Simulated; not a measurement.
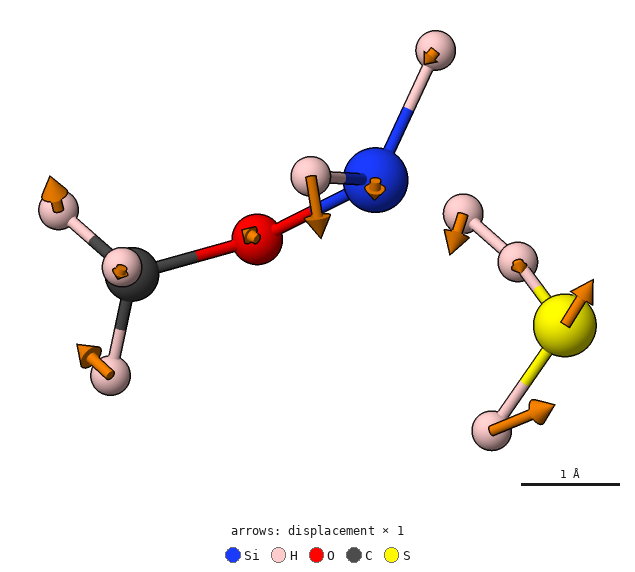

This is a saddle-point search of CH8OSSi (coarse preliminary run). The starting structure is drawn; orange arrows show the displacements, at their true length. The two geometries are superimposed by the best rigid fit.

The picture is a ball-and-stick view, seen face on.

The reaction that was planned forms Si1–S8, H2–H7 and breaks Si1–H2, H7–S8 (atoms numbered from 1 in input order).

All numbers below come from RKS PBE0-D4/def2-SVP.

### What happened in the run?

The search converged after 28 steps with a largest force component of 0.0043 eV/Å and a curvature of −8.00 eV/Å² along the mode that it followed. The atom that moves furthest after the best rigid fit is an H atom (0.84 Å). Largest moves by element: H 0.84 Å, S 0.56 Å, Si 0.26 Å, C 0.24 Å, O 0.23 Å. Near-neighbour distances that change, for instance: H–Si 1.877 → 1.699 Å, H–S 1.797 → 1.690 Å, H–Si 1.946 → 1.841 Å, O–Si 1.658 → 1.678 Å. Among the angles between lasting bonds that change: O–Si–H 122.6° → 113.9°, H–Si–H 107.8° → 115.3°, O–Si–H 101.8° → 99.0°. The run took roughly 5 core-minutes on a shared host.
